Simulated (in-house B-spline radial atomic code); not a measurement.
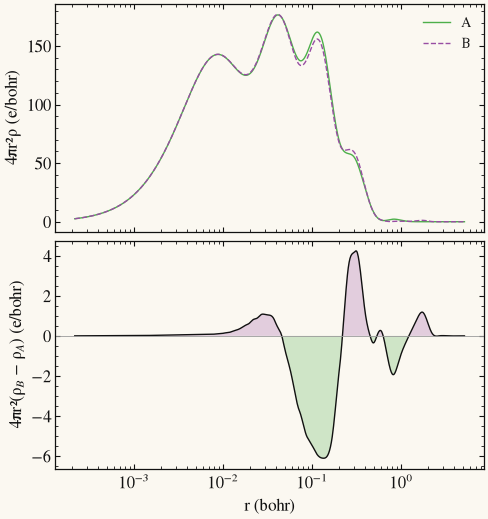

The uranium ion U⁵²⁺ was computed in two configurations: [Ar] 3d10 4s2 4p5 4d4 6p1 (4p1/2: 2, 4p3/2: 3, 4d3/2: 1, 4d5/2: 3, 6p1/2: 1); [Ar] 3d9 4s2 4p6 4d4 8s1 (3d3/2: 4, 3d5/2: 5, 4d3/2: 4). Computed with an in-house B-spline radial code: Dirac-Hartree-Fock, average of configuration, Fermi nucleus, basis-set limit.

The plot shows both radial densities and the radial density of run B less that of run A; on the logarithmic r axis, areas aren't charges.

> Assign A and B and describe the change of the density.

A is [Ar] 3d10 4s2 4p5 4d4 6p1 (4p1/2: 2, 4p3/2: 3, 4d3/2: 1, 4d5/2: 3, 6p1/2: 1); B is [Ar] 3d9 4s2 4p6 4d4 8s1 (3d3/2: 4, 3d5/2: 5, 4d3/2: 4). B holds 1.3 electrons more than A where the difference is positive (most at r = 0.31 bohr) and 1.3 electrons fewer where it is negative (most at r = 0.14 bohr), with no net change. The energy of B less that of A is 3337 eV.

Cost: of two timed runs behind this, the shorter needed 0.76 s of wall time and the longer 0.81 s, on one thread (processor not recorded).
